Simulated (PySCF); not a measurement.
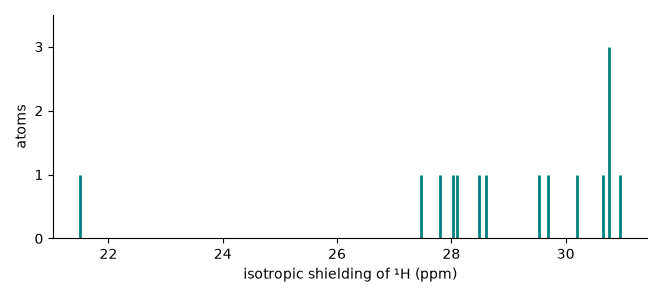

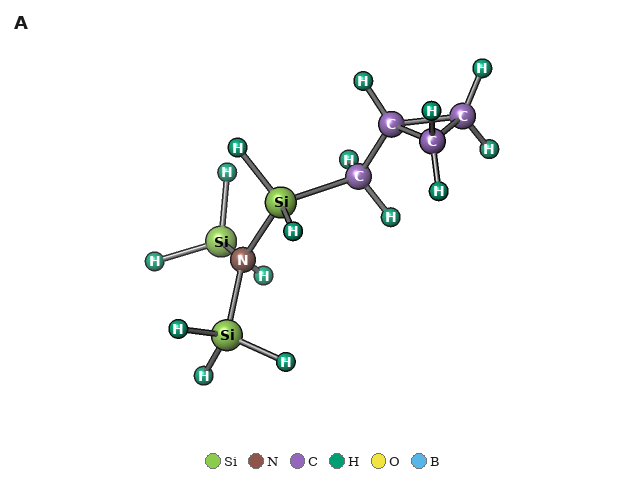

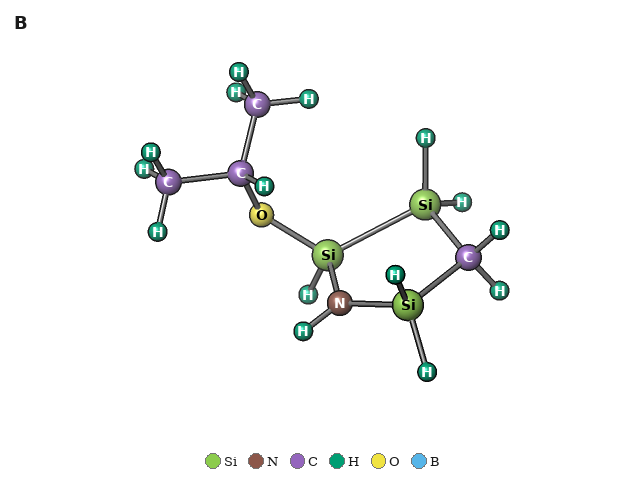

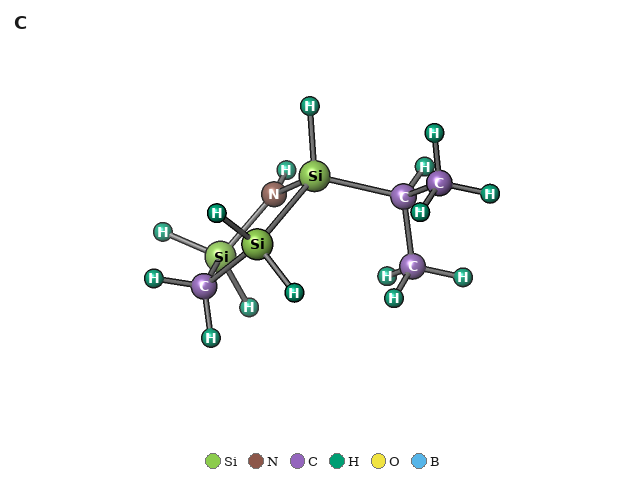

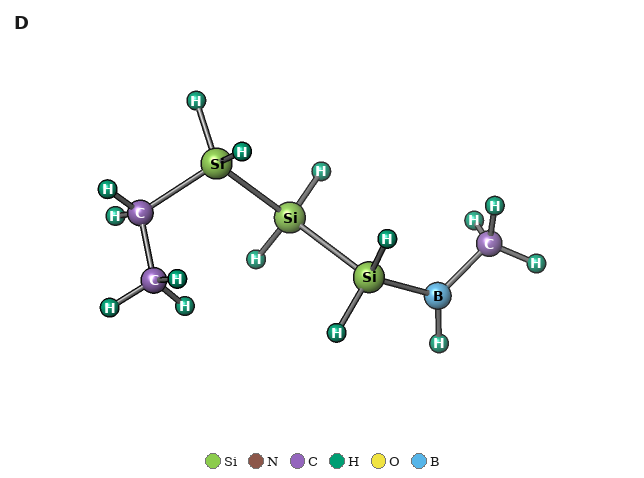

The sticks are computed shieldings of one of the molecules, for one fixed geometry (GFN2-xTB) with near-equal lines merged to their mean. Low shielding means a high chemical shift. Method: GIAO PBE0/pcSseg-1 NMR shielding, non-relativistic, gas phase (PySCF 2.14.0).

> Match the spectrum to a structure.

D, `CB[SiH2][SiH2][SiH2]CC`. Its 15 H atoms give lines at 21.51, 27.46, 27.81, 28.03, 28.10, 28.49, 28.61, 29.54, 29.69, 30.20, 30.66, 30.75 (3 atoms), 30.95 ppm.

The geometry is semi-empirical. Around B, Si such bond lengths and angles can be off by a tenth of an ångström or more and by several degrees, and values that hang on the shape move with them.

Run times: 4 timed runs behind this (PBE0/pcSseg-1 NMR shielding; inputs of 22 to 24 atoms) took 90 s to 2 min of wall time each, on one thread of Arm Neoverse N1. The hosts were shared, so the times are rough.
